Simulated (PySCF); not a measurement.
# Run report: CH₃BBr₂O, NMR shielding calculation

CH₃BBr₂O, computed with GIAO PBE0/pcSseg-1 NMR shielding, non-relativistic, gas phase (PySCF 2.14.0).

The geometry comes from this level: GFN2-xTB. Figures and captions count atoms from 1; the log counts them from 0 in places.

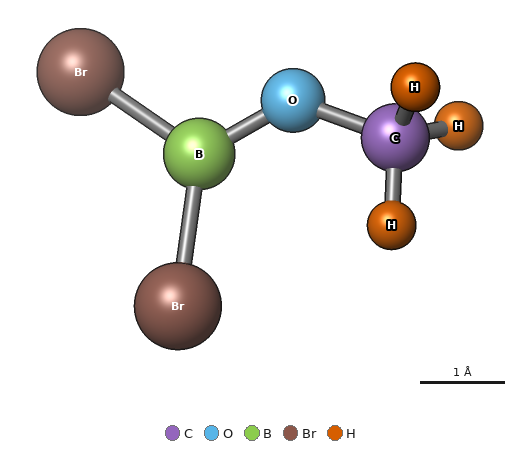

Fig. 1: The input geometry (ball-and-stick view, seen at a tilt).

Input:
```
{"job": {"kind": "nmr", "xc": "PBE0", "basis": "pcSseg-1", "pop": false}, "charge": 0, "multiplicity": 1}
C     -1.087138    -0.456391    -0.073114
O      0.260407    -0.501655     0.341713
B      1.223212     0.377113     0.184650
Br     1.003028     2.045949    -0.707367
Br     2.906482    -0.078755     0.901445
H     -1.267365    -1.310849    -0.726348
H     -1.313642     0.471715    -0.604249
H     -1.715926    -0.537715     0.814186
```

The first line tells a small driver script what to run in PySCF; the rest is the geometry in Å.

Command:
```bash
OMP_NUM_THREADS=1 python <driver script> task.json out
```

Output:
```
coarse grid: 37624 points
cycle   1  E = -5287.0193140671  dE = -1.732e+00  |g| = 1.102e+00  |ddm| = 2.758e+00
cycle   2  E = -5286.9197138306  dE =  9.960e-02  |g| = 1.049e+00  |ddm| = 9.135e-01
cycle   3  E = -5287.0615587158  dE = -1.418e-01  |g| = 4.107e-01  |ddm| = 8.366e-01
cycle   4  E = -5287.0908464751  dE = -2.929e-02  |g| = 4.774e-02  |ddm| = 2.455e-01
cycle   5  E = -5287.0910381308  dE = -1.917e-04  |g| = 1.700e-02  |ddm| = 4.279e-02
cycle   6  E = -5287.0911117624  dE = -7.363e-05  |g| = 5.570e-03  |ddm| = 1.866e-02
cycle   7  E = -5287.0911183550  dE = -6.593e-06  |g| = 7.710e-04  |ddm| = 5.358e-03
final grid: 75888 points
cycle   8  E = -5287.0911477364  dE = -2.454e-08  |g| = 8.630e-04  |ddm| = 1.704e-03
cycle   9  E = -5287.0911476994  dE =  3.695e-08  |g| = 9.801e-04  |ddm| = 1.465e-03
cycle  10  E = -5287.0911478250  dE = -1.256e-07  |g| = 9.516e-05  |ddm| = 7.574e-04
cycle  11  E = -5287.0911478273  dE = -2.259e-09  |g| = 1.202e-05  |ddm| = 8.404e-05
cycle  12  E = -5287.0911478273  dE = -4.729e-11  |g| = 2.627e-06  |ddm| = 1.318e-05
```

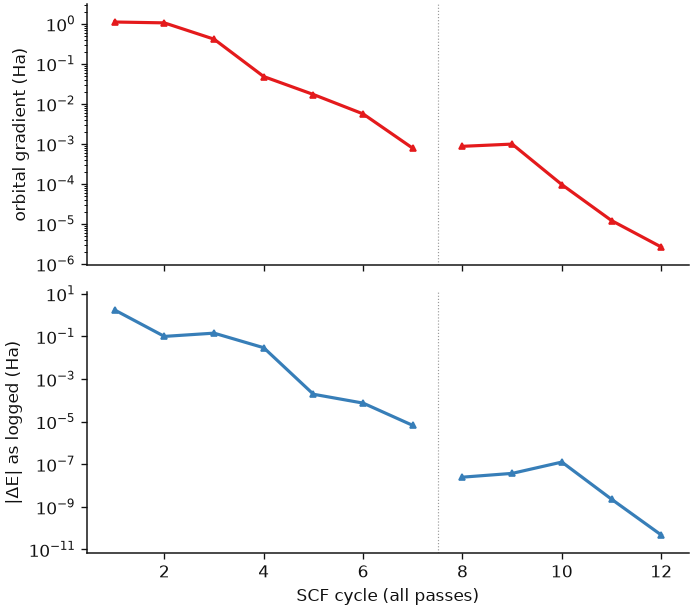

Fig. 2: Convergence of the self-consistent field: orbital gradient and size of the energy change against the SCF cycle. The dotted line marks the change from a coarse to the final integration grid. The first 7 cycles use a coarse grid, the final grid takes over at cycle 8, and the field converges after 12 cycles in all.

```
converged SCF energy = -5287.0911478273

GIAO shielding tensors (ppm)
atom      isotropic    diamagn.    paramagn.     s11        s22        s33       span
  0 C      127.697     244.350    -116.653     98.769    102.066    182.257     83.489
  1 O      153.795     392.538    -238.743    -27.966    174.176    315.175    343.141
  2 B       63.222     192.266    -129.044     57.381     61.211     71.074     13.693
  3 Br    2348.952    3124.105    -775.152   1829.951   2511.171   2705.735    875.785
  4 Br    2271.778    3123.737    -851.959   1827.404   2242.911   2745.018    917.613
  5 H       27.575      28.015      -0.440     23.389     25.101     34.236     10.847
  6 H       27.006      29.052      -2.046     21.811     27.101     32.105     10.294
  7 H       27.578      27.994      -0.416     23.399     25.096     34.239     10.841
```

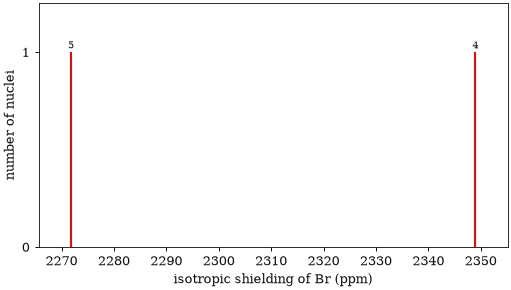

Fig. 3: Isotropic shieldings of the bromine nuclei in this fixed geometry, labelled by atom number; shielding grows to the right, so chemical shift grows to the left. The least shielded is Br5 (2271.8 ppm), the most shielded Br4 (2349.0 ppm).

Summary:

- outcome: converged
- total energy: −5287.091148 hartree
- HOMO: −8.12 eV
- LUMO: −0.37 eV
- dipole moment: 2.71 D
- isotropic shielding, C: 127.7 ppm
- isotropic shielding, O: 153.8 ppm
- isotropic shielding, B: 63.2 ppm
- isotropic shielding, Br: 2271.8 to 2349.0 ppm
- isotropic shielding, H: 27.0 to 27.6 ppm
- hardware: 1 CPU thread, shared host
- wall time: 12 s
- peak memory: 0.82 GiB

Notes:

Settings chosen away from the usual ones: PBE0/pcSseg-1. Spin–orbit coupling is left out, which matters for the heavy atoms.

Hardware used: one thread of Arm Neoverse V1. The machine was shared with other jobs.
